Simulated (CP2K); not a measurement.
**PM3 run of GeClF (SMILES [F][Ge][Cl])**

Aim: the vertical ionisation energy of GeClF at PM3, from 2 runs. 

The results are computed with CP2K 2026.2.

2 further runs of the same task are left out: 2 set aside as unsound or not needed. Runs told in other sessions of the task aren't counted.

### 1 The structure to begin with

The species is GeClF (3 atoms), meant as a singlet with charge 0. As SMILES, `[F][Ge][Cl]`. Geometry: relaxed at PBE0-D4/def2-TZVP.

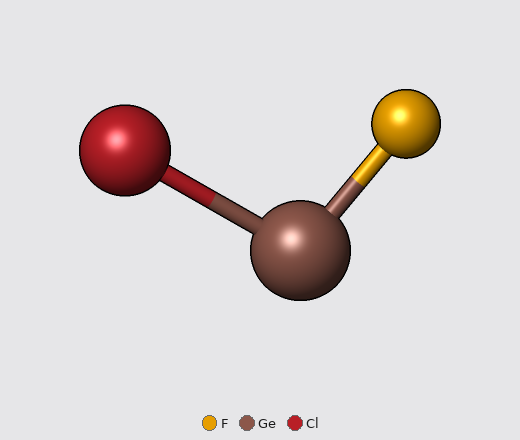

The structure, seen from a chosen angle (fluorine amber, germanium brown, chlorine red).

### 2 The energy at PM3

File qs.inp:

```
&GLOBAL
   PROJECT qs
   RUN_TYPE ENERGY
   PRINT_LEVEL MEDIUM
&END

&FORCE_EVAL
   METHOD QS
   &DFT
      ! Quickstep
      &QS
         METHOD PM3
         EPS_DEFAULT 1.0E-10
         &SE
            &COULOMB
               CUTOFF [angstrom] 50
               RC_RANGE [angstrom] 0
            &END
            &EXCHANGE
               CUTOFF [angstrom] 50
               RC_RANGE [angstrom] 0
            &END
         &END
      &END
      &POISSON
         PERIODIC NONE
         POISSON_SOLVER ANALYTIC
      &END
      ! self-consistent field
      &SCF
         SCF_GUESS ATOMIC
         EPS_SCF 1.0E-07
         MAX_SCF 100
         ADDED_MOS 8
         &DIAGONALIZATION
            ALGORITHM STANDARD
         &END
         &MIXING
            METHOD DIRECT_P_MIXING
            ALPHA 0.4
         &END
      &END
      &PRINT
         &MOMENTS
            PERIODIC F
            REFERENCE COM
            MAX_MOMENT 1
         &END
         &MO ON
            ENERGIES T
            OCCUPATION_NUMBERS T
            NDIGITS 6
            &EACH
               QS_SCF 0
            &END
            ADD_LAST NUMERIC
         &END
         &HIRSHFELD OFF
         &END
      &END
   &END
   ! atoms, cell and kinds
   &SUBSYS
      ! vacuum box
      &CELL
         ABC 17.4 18.9 16.6
         PERIODIC NONE
      &END
      &COORD
         F      0.110400     1.418700     0.206200
         Ge    -0.762800     0.035600    -0.410300
         Cl     0.641600    -1.519100     0.191000
      &END
      &TOPOLOGY
         &CENTER_COORDINATES
         &END
      &END
   &END
&END
```

On the command line:

```bash
$ OMP_NUM_THREADS=1 cp2k.psmp -i qs.inp -o qs.out
```

The program printed:

```text
CP2K| version string:                                       CP2K version 2026.2
[...]
 GLOBAL| Method name                                                        CP2K
[...]
 GLOBAL| Run type                                                         ENERGY
[...]
 *** WARNING in qs_environment.F:2210 :: More added MOs requested than     ***
 *** available. The full set of unoccupied MOs will be used. Use           ***
 *** 'ADDED_MOS -1' to always use all available MOs and to get rid of this ***
[...]
                             - Atoms:                                          3
[...]
                             - Spherical basis functions:                     12
[...]
 Number of electrons:                                                         18
[...]
     1 P_Mix/Diag. 0.40E+00    0.0     0.82491683       -29.3635843904 -2.94E+01
[...]
    27 DIIS/Diag.  0.80E-07    0.0     0.00000005       -31.0347941550 -6.75E-14
  *** SCF run converged in    27 steps ***
  Core-core repulsion energy [eV]:                            522.00979198250047
  Core Hamiltonian energy [eV]:                             -1383.93122882978332
  Two-electron integral energy [eV]:                           34.84348037053702
  Electronic energy [eV]:                                   -1366.50948864451470
  Total energy [eV]:                                         -844.49969666201434
  Atomic reference energy [eV]:                               842.68507776840727
  Heat of formation [kcal/mol]:                               -41.84610910815408
[...]
 SE_DIPOLE| Moment [Debye]          3.69743445       1.02497894       2.11157014
 SE_DIPOLE| Derivative [a.u.]       0.00000000       0.00000000       0.00000000
 ENERGY| Total FORCE_EVAL ( QS ) energy [hartree]            -31.034794155040412
[...]
```

Run time: 0.79 s. Hardware: 1 thread of Intel Xeon 6975P-C (Granite Rapids), shared host; peak memory 0.19 GiB.

### 3 The doublet cation, same level

File mol.inp:

```
&GLOBAL
  PROJECT mol
  RUN_TYPE ENERGY
  PRINT_LEVEL MEDIUM
&END GLOBAL

&FORCE_EVAL
  METHOD QUICKSTEP
  &DFT
    CHARGE 1
    MULTIPLICITY 2
    UNRESTRICTED_KOHN_SHAM T
    ! Quickstep
    &QS
      METHOD PM3
      EPS_DEFAULT 1.0E-10
      &SE
        &COULOMB
          CUTOFF [angstrom] 50
          RC_RANGE [angstrom] 0
        &END COULOMB
        &EXCHANGE
          CUTOFF [angstrom] 50
          RC_RANGE [angstrom] 0
        &END EXCHANGE
      &END SE
    &END QS
    &POISSON
      PERIODIC NONE
      POISSON_SOLVER ANALYTIC
    &END POISSON
    ! SCF settings
    &SCF
      SCF_GUESS ATOMIC
      EPS_SCF 1.0E-07
      MAX_SCF 100
      ADDED_MOS 8
      &DIAGONALIZATION
        ALGORITHM STANDARD
      &END DIAGONALIZATION
      &MIXING
        METHOD DIRECT_P_MIXING
        ALPHA 0.4
      &END MIXING
    &END SCF
    ! extra output
    &PRINT
      &MOMENTS
        PERIODIC F
        REFERENCE COM
        MAX_MOMENT 1
      &END MOMENTS
      &MO ON
        ENERGIES T
        OCCUPATION_NUMBERS T
        NDIGITS 6
        &EACH
          QS_SCF 0
        &END EACH
        ADD_LAST NUMERIC
      &END MO
      &HIRSHFELD OFF
      &END HIRSHFELD
    &END PRINT
  &END DFT
  ! structure
  &SUBSYS
    &CELL
      ABC 17.4 18.9 16.6
      PERIODIC NONE
    &END CELL
    &COORD
      F      0.110400     1.418700     0.206200
      Ge    -0.762800     0.035600    -0.410300
      Cl     0.641600    -1.519100     0.191000
    &END COORD
    &TOPOLOGY
      &CENTER_COORDINATES
      &END CENTER_COORDINATES
    &END TOPOLOGY
  &END SUBSYS
&END FORCE_EVAL
```

On the command line:

```bash
$ OMP_NUM_THREADS=1 cp2k.psmp -i mol.inp > mol.out 2>&1
```

The program printed:

```text
CP2K| version string:                                       CP2K version 2026.2
[...]
 GLOBAL| Method name                                                        CP2K
[...]
 GLOBAL| Run type                                                         ENERGY
[...]
 *** WARNING in qs_environment.F:2191 :: More ADDED_MOs requested for beta ***
 *** spin than available.                                                  ***
 *** WARNING in qs_environment.F:2210 :: More added MOs requested than     ***
 *** available. The full set of unoccupied MOs will be used. Use           ***
 *** 'ADDED_MOS -1' to always use all available MOs and to get rid of this ***
[...]
                             - Atoms:                                          3
[...]
                             - Spherical basis functions:                     12
[...]
 Number of electrons:                                                          9
[...]
     1 P_Mix/Diag. 0.40E+00    0.0     0.39764339       -28.7245415492 -2.87E+01
[...]
    35 DIIS/Diag.  0.67E-07    0.0     0.00000006       -30.6922597098 -1.14E-13
  *** SCF run converged in    35 steps ***
  Core-core repulsion energy [eV]:                            522.00979198250047
  Core Hamiltonian energy [eV]:                             -1341.56198623347609
  Two-electron integral energy [eV]:                          -31.25333227441170
  Electronic energy [eV]:                                   -1357.18865237068189
  Total energy [eV]:                                         -835.17886038818131
  Atomic reference energy [eV]:                               842.68507776840727
  Heat of formation [kcal/mol]:                               173.09749864781364
[...]
 SE_DIPOLE| Moment [Debye]          3.84514502       1.39714460       2.23012791
 SE_DIPOLE| Derivative [a.u.]       0.00000000       0.00000000       0.00000000
 ENERGY| Total FORCE_EVAL ( QS ) energy [hartree]            -30.692259709788843
[...]
```

Wall time 0.85 s (1 thread of Intel Xeon 6975P-C (Granite Rapids), shared host); peak memory 0.19 GiB.

### 4 Outcome

Level: PM3.

| quantity | value |
| --- | --- |
| singlet GeClF: total energy | -31.03479 Eh |
| singlet GeClF: dipole moment | 4.38 D |
| singlet GeClF: HOMO energy | -9.61 eV |
| singlet GeClF: LUMO energy | -3.31 eV |
| singlet GeClF: HOMO–LUMO gap | 6.30 eV |
| singlet GeClF: heat of formation | -41.8 kcal/mol |
| doublet cation: total energy | -30.69226 Eh |
| doublet cation: HOMO energy (highest over α and β) | -15.26 eV |
| doublet cation: LUMO energy (lowest over α and β) | -9.38 eV |
| doublet cation: heat of formation | 173.1 kcal/mol |
| vertical ionisation energy (to the doublet cation) | 9.321 eV |

What this shows: Removing an electron at fixed nuclei costs 9.32 eV (899 kJ/mol).
